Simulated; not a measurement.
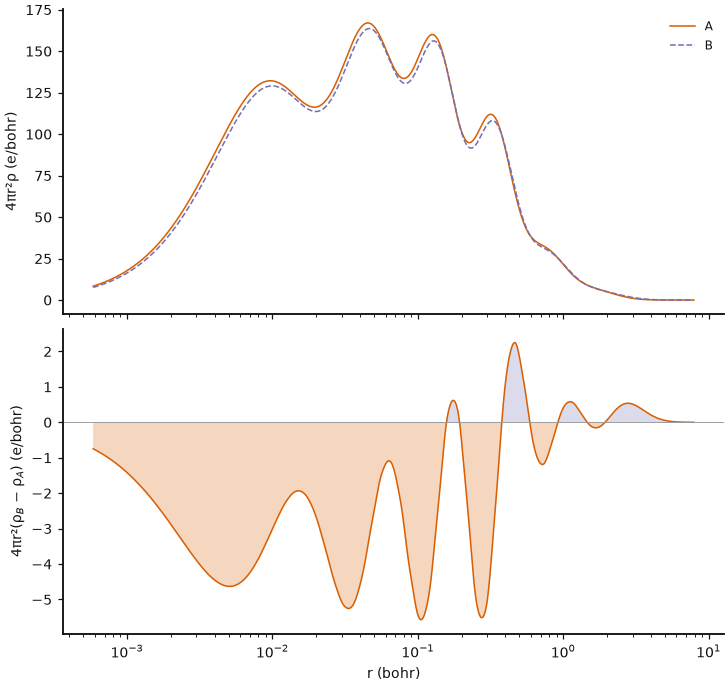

Two nuclei with the same 85 electrons, [Xe] 4f14 5d10 6s2 6p5 (6p1/2: 2, 6p3/2: 3), were computed: Rn⁺; Z = 87.4 with 85 electrons. Level of theory: Dirac Kohn-Sham, PBE, spin-unpolarised, spherical densities, point nucleus. Computed with the in-house radial solver.

The plot shows both radial densities and the radial density of run B less that of run A; on the logarithmic r axis, areas aren't charges.

**Assign A and B and describe the change of the density.**

A is Z = 87.4 with 85 electrons; B is Rn⁺. B holds 1.4 electrons more than A where the difference is positive (most at r = 0.46 bohr) and 1.4 electrons fewer where it is negative (most at r = 0.11 bohr), with no net change. The larger nuclear charge draws every shell in.

Timing: of two timed runs behind this, the shorter needed 0.14 s of wall time and the longer 0.15 s, on one thread (processor not recorded).
